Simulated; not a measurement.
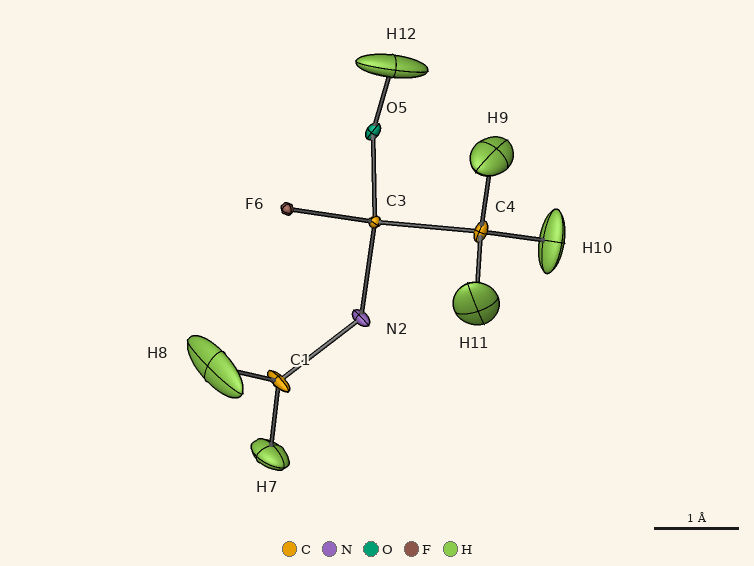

Displacement ellipsoids at the 50 % level, from the internal vibrations of the free molecule (harmonic, no overall translation or rotation; no half-axis is drawn under 0.075 Å). Vibrations computed with RKS PBE0-D4/def2-TZVP. Temperature: 298 K.

Question: Which atom moves most?

Answer: H8, with U_eq = 0.0591 Å².

Question: Does H8 move more along its bond or across it?

Answer: Across it: the root-mean-square amplitude is 0.081 Å along the bond and up to 0.389 Å across, since bending and torsion are softer than stretching.

List U_eq and the three principal root-mean-square amplitudes for each kind of atom.

| atom | U_eq (Å²) | rms amplitudes (Å) |
| --- | --- | --- |
| C1 | 0.0079 | 0.033, 0.050, 0.142 |
| N2 | 0.0045 | 0.032, 0.039, 0.105 |
| C3 | 0.0016 | 0.034, 0.039, 0.047 |
| C4 | 0.0036 | 0.038, 0.040, 0.088 |
| O5 | 0.0029 | 0.035, 0.037, 0.078 |
| F6 | 0.0021 | 0.035, 0.047, 0.055 |
| H7 | 0.0202 | 0.084, 0.131, 0.191 |
| H8 | 0.0591 | 0.079, 0.141, 0.389 |
| H9 | 0.0293 | 0.097, 0.152, 0.235 |
| H10 | 0.0298 | 0.080, 0.140, 0.252 |
| H11 | 0.0313 | 0.085, 0.176, 0.235 |
| H12 | 0.0367 | 0.089, 0.139, 0.288 |

Run time: the PBE0-D4/def2-TZVP vibrational analysis behind this (12 atoms in its input) took 2.4 min on 4 threads (processor not recorded). The command was `dft run in.yaml --threads 4 --pin off --events-out ev --progress --plain --max-ram 10444MiB`. The program was a development build.
